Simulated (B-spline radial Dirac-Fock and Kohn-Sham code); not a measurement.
Neutral Fl. The calculation used Dirac partial waves in the static Dirac–Fock field with Furness–McCarthy exchange, no polarisation or absorption (a B-spline radial code).

Before looking at the plot, say what to expect. Its caption: Differential cross section for elastic electron scattering against angle at 70.0 keV, computed at the marked angles.

At 70.0 keV the cross section is 5.55 bohr²/sr at 5°, 6.5 × 10⁻⁴ at 90° and 6.9 × 10⁻⁴ at 175°, without a marked minimum on this grid; the integral is 1.48 bohr².

The computed plot:

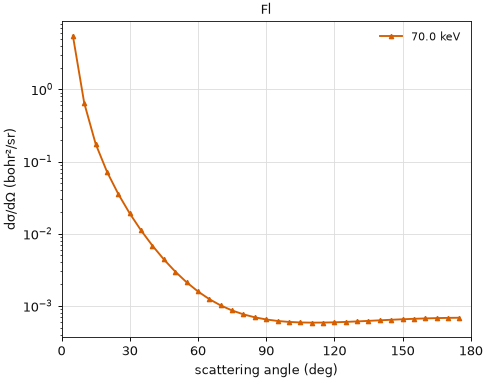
